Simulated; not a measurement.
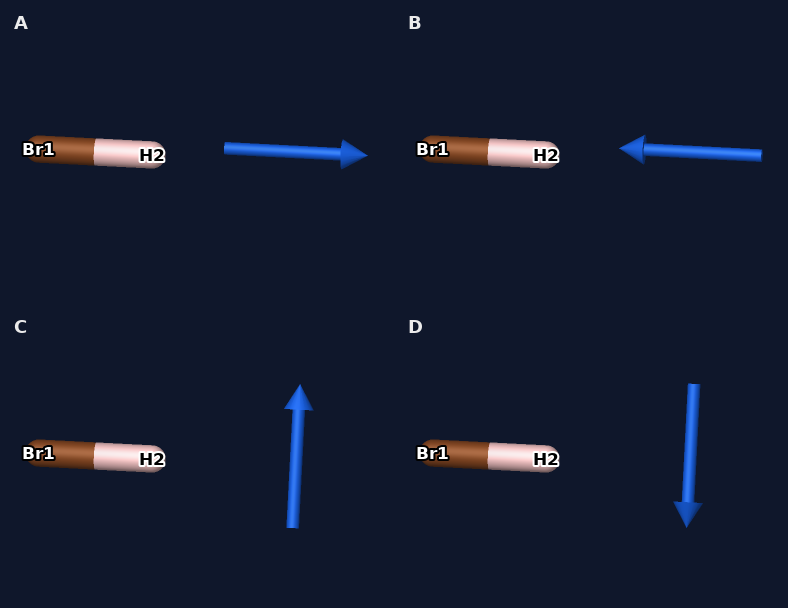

The same molecule four times, each with an arrow. The computed structure is the end point of a PBE0-D4/def2-TZVP optimisation. No frequency run is at hand to confirm it as a minimum. Level of theory: RKS PBE0-D4/def2-TZVP.

**Which arrow points along the dipole moment, from the negative to the positive end?**

A. The dipole moment is 0.95 D; it points from the side of Br1 to the side of H2 (the outermost atoms at the two ends).

Timing: the PBE0-D4/def2-TZVP relaxation behind this (2 atoms in its input) needed 1.6 s on 2 threads of Arm Neoverse V2. The host was shared, so the time is rough. The program was a development build.
